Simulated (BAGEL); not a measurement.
# Si5H10 (SMILES [SiH2]1[SiH2][SiH2][SiH2][SiH2]1): HF/STO-3G (density fitting with cc-pvqz-jkfit)

What is the vertical ionisation energy of Si5H10 at HF/STO-3G (density fitting with cc-pvqz-jkfit)? 

The results are computed with BAGEL 1.2.2.

4 further runs of the same task are left out: 2 that didn't finish, 2 set aside as unsound or not needed.

**1. The molecule**

Si5H10 has 15 atoms, charge 0, and is taken as a singlet. SMILES: `[SiH2]1[SiH2][SiH2][SiH2][SiH2]1`. The coordinates come from a PBE0-D4/def2-TZVP relaxation. This is one conformer, not always the lowest.

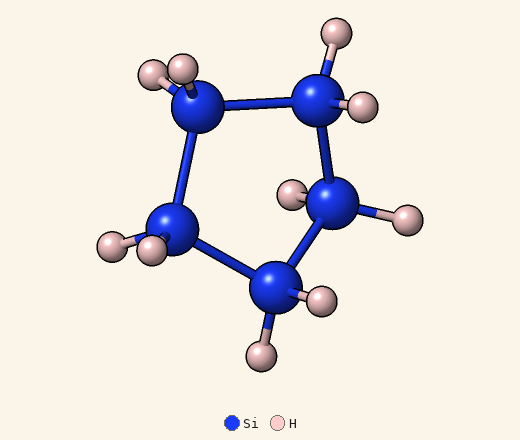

Viewed from a chosen angle; silicon blue, hydrogen pink.

**2. The energy at HF/STO-3G (density fitting with cc-pvqz-jkfit)**

The input, input.json:

```json
{ "bagel" : [

{
  "title" : "molecule",
  "basis" : "sto-3g",
  "df_basis" : "cc-pvqz-jkfit",
  "angstrom" : true,
  "geometry" : [
    { "atom" : "Si", "xyz" : [      -1.084060,       1.459050,       0.707660 ] },
    { "atom" : "Si", "xyz" : [      -0.059090,      -0.250640,       1.935200 ] },
    { "atom" : "Si", "xyz" : [       1.685310,      -0.847370,       0.493250 ] },
    { "atom" : "Si", "xyz" : [       0.606660,      -0.977730,      -1.585910 ] },
    { "atom" : "Si", "xyz" : [      -1.132210,       0.611030,      -1.483210 ] },
    { "atom" : "H", "xyz" : [      -0.194180,       2.654660,       0.740620 ] },
    { "atom" : "H", "xyz" : [      -2.428560,       1.852980,       1.210560 ] },
    { "atom" : "H", "xyz" : [       0.385250,       0.161940,       3.294480 ] },
    { "atom" : "H", "xyz" : [      -1.000910,      -1.399120,       2.063570 ] },
    { "atom" : "H", "xyz" : [       2.395090,      -2.100510,       0.869400 ] },
    { "atom" : "H", "xyz" : [       2.671440,       0.270290,       0.461680 ] },
    { "atom" : "H", "xyz" : [       0.014450,      -2.335600,      -1.746080 ] },
    { "atom" : "H", "xyz" : [       1.530020,      -0.729740,      -2.727130 ] },
    { "atom" : "H", "xyz" : [      -0.952370,       1.690690,      -2.492650 ] },
    { "atom" : "H", "xyz" : [      -2.436840,      -0.059940,      -1.741430 ] }
  ]
},

{ "title" : "hf", "charge" : 0 },

{ "title" : "print", "file" : "orbitals.molden", "orbitals" : true }

]}
```

Run with:

```bash
$ BAGEL_NUM_THREADS=1 BAGEL input.json > input.out
```

The program printed:

```text
* using 1 threads per process

  ===============================================================
  ===============================================================

  *** Geometry ***

  { "atom" : "Si", "xyz" : [     -2.048577,      2.757205,      1.337284 ] },
  { "atom" : "Si", "xyz" : [     -0.111664,     -0.473641,      3.656998 ] },
  { "atom" : "Si", "xyz" : [      3.184774,     -1.601297,      0.932107 ] },
  { "atom" : "Si", "xyz" : [      1.146421,     -1.847642,     -2.996936 ] },
  { "atom" : "Si", "xyz" : [     -2.139567,      1.154679,     -2.802861 ] },
  { "atom" : "H", "xyz" : [     -0.366947,      5.016580,      1.399569 ] },
  { "atom" : "H", "xyz" : [     -4.589313,      3.501625,      2.287627 ] },
  { "atom" : "H", "xyz" : [      0.728017,      0.306022,      6.225665 ] },
  { "atom" : "H", "xyz" : [     -1.891446,     -2.643954,      3.899582 ] },
  { "atom" : "H", "xyz" : [      4.526064,     -3.969389,      1.642928 ] },
  { "atom" : "H", "xyz" : [      5.048290,      0.510774,      0.872449 ] },
  { "atom" : "H", "xyz" : [      0.027307,     -4.413644,     -3.299613 ] },
  { "atom" : "H", "xyz" : [      2.891319,     -1.379009,     -5.153529 ] },
  { "atom" : "H", "xyz" : [     -1.799718,      3.194941,     -4.710426 ] },
  { "atom" : "H", "xyz" : [     -4.604960,     -0.113270,     -3.290826 ] },

  Number of auxiliary basis functions:     1250

  Since a DF basis is specified, we compute 2- and 3-index integrals:
    o Being stored without compression. Storage requirement is 0.030 GB

  Number of basis functions:       55
  Number of electrons      :       80

    * METHOD: MOLECULE                             1.08

  *** RHF ***

  === Nuclear Repulsion ===
   495.9013378908

      * DIIS with orbital gradients will be used.

  === RHF iteration (sto-3g) ===
      0      -1433.87234605          0.00454138           0.16
      1      -1433.90868873          0.00102223           0.15
      2      -1433.91058611          0.00022941           0.15
      3      -1433.91069857          0.00001189           0.15
      4      -1433.91069890          0.00000177           0.15
      5      -1433.91069891          0.00000022           0.15
      6      -1433.91069891          0.00000003           0.15
      7      -1433.91069891          0.00000000           0.15
    * SCF iteration converged.

    * Permanent dipole moment:
           (   -0.015321,     0.005297,    -0.061062) a.u.

    * METHOD: HF                                   1.49

    * METHOD: PRINT                                0.00

  ===============================================================
```

Run time: 2.8 s. Hardware: 1 thread of AMD EPYC 9R45 (Zen 5), shared host; peak memory 0.23 GiB.

**3. The doublet cation at the same level**

The input, job.json:

```json
{ "bagel": [

{
  "title": "molecule",
  "basis": "sto-3g",
  "df_basis": "cc-pvqz-jkfit",
  "angstrom": "true",
  "geometry": [
    { "atom": "Si", "xyz": [   -1.084060,    1.459050,    0.707660 ] },
    { "atom": "Si", "xyz": [   -0.059090,   -0.250640,    1.935200 ] },
    { "atom": "Si", "xyz": [    1.685310,   -0.847370,    0.493250 ] },
    { "atom": "Si", "xyz": [    0.606660,   -0.977730,   -1.585910 ] },
    { "atom": "Si", "xyz": [   -1.132210,    0.611030,   -1.483210 ] },
    { "atom": "H", "xyz": [   -0.194180,    2.654660,    0.740620 ] },
    { "atom": "H", "xyz": [   -2.428560,    1.852980,    1.210560 ] },
    { "atom": "H", "xyz": [    0.385250,    0.161940,    3.294480 ] },
    { "atom": "H", "xyz": [   -1.000910,   -1.399120,    2.063570 ] },
    { "atom": "H", "xyz": [    2.395090,   -2.100510,    0.869400 ] },
    { "atom": "H", "xyz": [    2.671440,    0.270290,    0.461680 ] },
    { "atom": "H", "xyz": [    0.014450,   -2.335600,   -1.746080 ] },
    { "atom": "H", "xyz": [    1.530020,   -0.729740,   -2.727130 ] },
    { "atom": "H", "xyz": [   -0.952370,    1.690690,   -2.492650 ] },
    { "atom": "H", "xyz": [   -2.436840,   -0.059940,   -1.741430 ] }
  ]
},
{
  "title": "uhf",
  "charge": 1,
  "nopen": 1
},
{
  "title": "print",
  "file": "orbitals.molden",
  "orbitals": "true"
}

]}
```

Run with:

```bash
$ BAGEL_NUM_THREADS=1 BAGEL job.json > job.out
```

The program printed:

```text
* using 1 threads per process

  ===============================================================
  ===============================================================

  *** Geometry ***

  { "atom" : "Si", "xyz" : [     -2.048577,      2.757205,      1.337284 ] },
  { "atom" : "Si", "xyz" : [     -0.111664,     -0.473641,      3.656998 ] },
  { "atom" : "Si", "xyz" : [      3.184774,     -1.601297,      0.932107 ] },
  { "atom" : "Si", "xyz" : [      1.146421,     -1.847642,     -2.996936 ] },
  { "atom" : "Si", "xyz" : [     -2.139567,      1.154679,     -2.802861 ] },
  { "atom" : "H", "xyz" : [     -0.366947,      5.016580,      1.399569 ] },
  { "atom" : "H", "xyz" : [     -4.589313,      3.501625,      2.287627 ] },
  { "atom" : "H", "xyz" : [      0.728017,      0.306022,      6.225665 ] },
  { "atom" : "H", "xyz" : [     -1.891446,     -2.643954,      3.899582 ] },
  { "atom" : "H", "xyz" : [      4.526064,     -3.969389,      1.642928 ] },
  { "atom" : "H", "xyz" : [      5.048290,      0.510774,      0.872449 ] },
  { "atom" : "H", "xyz" : [      0.027307,     -4.413644,     -3.299613 ] },
  { "atom" : "H", "xyz" : [      2.891319,     -1.379009,     -5.153529 ] },
  { "atom" : "H", "xyz" : [     -1.799718,      3.194941,     -4.710426 ] },
  { "atom" : "H", "xyz" : [     -4.604960,     -0.113270,     -3.290826 ] },

  Number of auxiliary basis functions:     1250

  Since a DF basis is specified, we compute 2- and 3-index integrals:
    o Being stored without compression. Storage requirement is 0.030 GB

  Number of basis functions:       55
  Number of electrons      :       80

    * METHOD: MOLECULE                             1.08

  *** Open-shell HF ***

  === Nuclear Repulsion ===
   495.9013378908

      * DIIS with orbital gradients will be used.

  === UHF iteration (sto-3g) ===
      0      -1433.58615508          0.01444886           0.31
      1      -1433.66668736          0.00293351           0.30
      2      -1433.67093194          0.00086116           0.30
      3      -1433.67167705          0.00047319           0.30
      4      -1433.67212857          0.00030967           0.30
      5      -1433.67248743          0.00011164           0.30
      6      -1433.67253884          0.00004098           0.30
      7      -1433.67254760          0.00001300           0.30
      8      -1433.67254944          0.00000515           0.30
      9      -1433.67255003          0.00000213           0.30
     10      -1433.67255018          0.00000076           0.30
     11      -1433.67255019          0.00000038           0.31
     12      -1433.67255019          0.00000021           0.30
     13      -1433.67255019          0.00000016           0.30
     14      -1433.67255019          0.00000015           0.30
     15      -1433.67255019          0.00000014           0.30
     16      -1433.67255019          0.00000013           0.30
     17      -1433.67255019          0.00000012           0.29
     18      -1433.67255019          0.00000009           0.30
     19      -1433.67255019          0.00000005           0.31
     20      -1433.67255019          0.00000002           0.30
     21      -1433.67255019          0.00000001           0.29
     22      -1433.67255019          0.00000001           0.30
    * SCF iteration converged.

    * S^2 (UHF) is 0.7642

    * Permanent dipole moment:
           (   -0.276369,     0.072447,    -1.038656) a.u.

    * METHOD: UHF                                  7.19

    * METHOD: PRINT                                0.00

  ===============================================================
```

It took 8.7 s on 1 thread of AMD EPYC 9R45 (Zen 5), shared host; peak memory 0.23 GiB.

**4. Summary of results**

Level: HF/STO-3G (density fitting with cc-pvqz-jkfit).

```
                                          quantity           value
                      singlet Si5H10: total energy  -1433.91070 Eh
                     singlet Si5H10: dipole moment          0.16 D
                       singlet Si5H10: HOMO energy        -7.19 eV
                       singlet Si5H10: LUMO energy        10.08 eV
                     singlet Si5H10: HOMO–LUMO gap        17.26 eV
                      doublet cation: total energy  -1433.67255 Eh
                              doublet cation: ⟨S²⟩           0.764
vertical ionisation energy (to the doublet cation)        6.480 eV
```

Removing an electron at fixed nuclei costs 6.48 eV (625 kJ/mol). The negative HOMO energy of the first species, 7.19 eV, lies 0.71 eV above that difference. In a minimal basis such a difference can be off by several eV, whatever the method.
